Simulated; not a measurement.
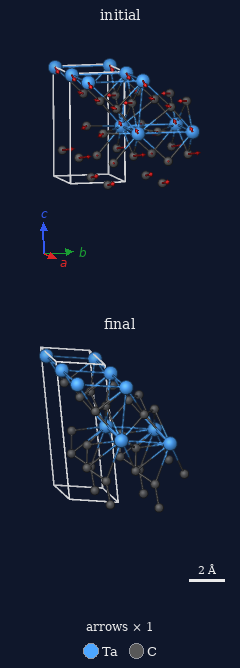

The structure of solid TaC3 (built on the Cu3Au (L1_2)_221 type) (coarse preliminary run) before (top) and after (bottom) a relaxation, at one scale. The red arrows give the displacements (the part carried along by the change of the cell is left out), at their true length.

Style: ball-and-stick. Shown: the cell of the calculation, repeated 2 × 2 × 1 with one cell outlined, slightly off an axis.

Method: DFT PBE, scalar-relativistic, plane waves, PAW. Settings: plane-wave cutoff 420 eV; k-point mesh 8 × 8 × 4; occupations gaussian; smearing width 0.1 eV; no spin polarisation; cell and atoms relaxed; force threshold 0.015 eV/Å; at most 120 steps.

### Summarise the run.

The run was cut off at its time limit before the relaxation converged, so the last structure is only a point on the way. After 15 geometry steps the energy has fallen by 1394 meV per atom. Largest force component: 2.1 eV/Å at the start, 2 eV/Å at the end. The pressure goes from 18.91 to 6.93 GPa. A C atom moves most relative to the cell: 0.89 Å roughly along [−2 1 0]. Largest moves by element: C 0.89 Å, Ta 0.71 Å. The drawn cell changes as follows: a 3.232 → 3.108 Å (−3.8 %), b 3.303 → 2.965 Å (−10.2 %), c 6.443 → 8.051 Å (+25.0 %), α 90.4° → 99.5°, β 91.4° → 104.3°, γ 88.7° → 88.4°; the volume changes by +3.1 %. Among the contacts that change: Ta–Ta 3.347 → 5.048 Å, C–Ta 2.451 → 3.795 Å, C–Ta 3.878 → 2.613 Å, C–Ta 3.951 → 2.790 Å. New bonds form: C–C (2.02 → 1.38 Å), C–C (2.05 → 1.41 Å), C–C (2.07 → 1.39 Å), C–C (2.25 → 1.40 Å). Bonds break: C–Ta (2.25 → 3.11 Å), C–Ta (2.41 → 3.33 Å), C–Ta (2.43 → 3.49 Å), C–Ta (2.45 → 3.80 Å). Bond angles that change, for instance: Ta–C–Ta 178.4° → 137.4°, Ta–C–Ta 171.2° → 139.0°, Ta–C–Ta 171.0° → 140.0°. The space group stays P1 (No. 1). The run took 4.2 min on 1 thread of Intel(R) Xeon(R) 6975P-C (Granite Rapids), with other jobs on the host, peak memory 0.52 GiB.
